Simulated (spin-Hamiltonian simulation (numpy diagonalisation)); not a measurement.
# Zeeman diagram of Cu²⁺

Levels of a spin Hamiltonian for Cu²⁺ in an elongated octahedron with the field along z. Spin S = 1/2; g = 2.0789, 2.1070 and 2.3943 along x, y and z; A(⁶³Cu) = −80.0, −71.1 and −426 MHz along x, y and z.

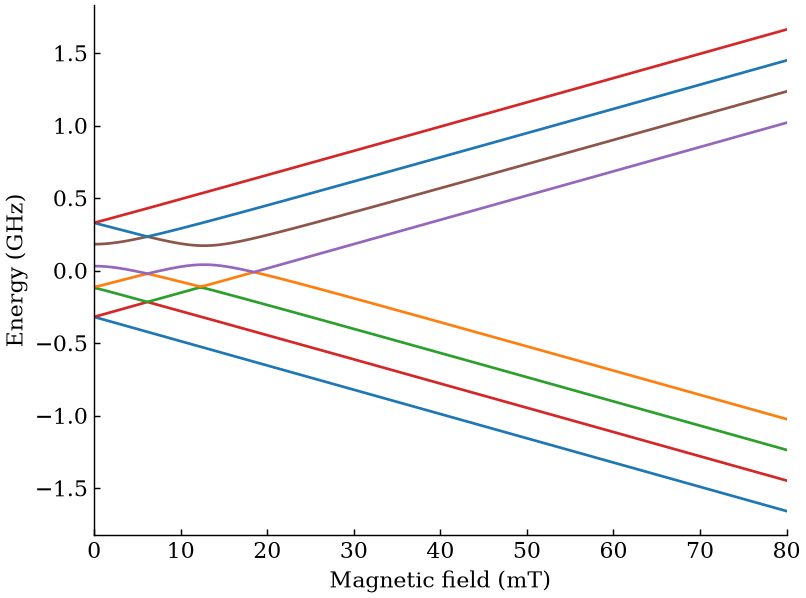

The diagram has 8 levels: 2S + 1 = 2 for the electron spin times 2I + 1 = 4 for the ⁶³Cu nucleus. At zero field they fall into seven groups between 0 and 649 MHz above the lowest. The splitting comes from the hyperfine coupling alone. Towards strong fields the slopes approach ±g μ_B/2h = ±16.8 GHz/T. Within each bundle neighbouring levels end up about |A|/2 = 213 MHz apart, with A the hyperfine coupling along z.

Values given without a source come from calculations.
